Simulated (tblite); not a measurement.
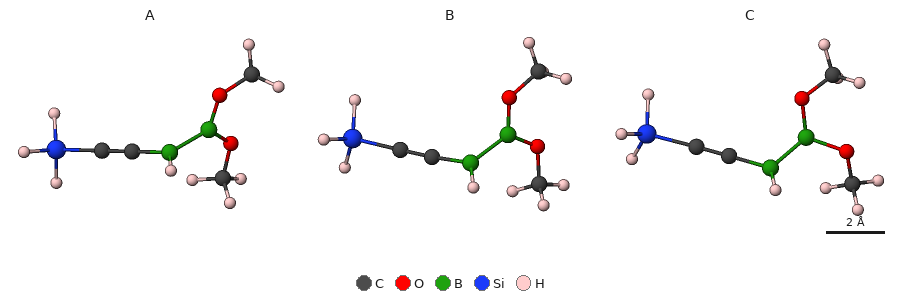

3 geometries from one relaxation of C4H10B2O2Si, in shuffled order. The picture is a ball-and-stick view, seen at a tilt.

All numbers below come from tblite, GFN2-xTB geometry optimisation, gas phase. 

Put them in the order of the run, from the start to the converged end.

C, B, A. They are steps 0, 81, 170, at +27.9 kcal/mol, +0.53 kcal/mol relative to the last. The largest move after the best rigid fit is that of an H atom, 1.49 Å. Largest moves by element: H 1.49 Å, C 1.14 Å, B 0.99 Å, O 0.87 Å, Si 0.72 Å. Near-neighbour distances that change, for instance: B–O 1.471 → 1.357 Å, B–O 1.484 → 1.374 Å, C–H 1.134 → 1.093 Å, B–B 1.650 → 1.690 Å. Among the angles between lasting bonds that change: B–O–C 112.1° → 123.1°, B–B–H 115.5° → 122.5°, B–B–O 119.3° → 124.6°. Among other motions, groups turn about C–O by about 40°. Over 170 geometry steps the energy falls by 27.9 kcal/mol. Cost: 1.1 s on 1 thread of Arm Neoverse V2 (shared host).
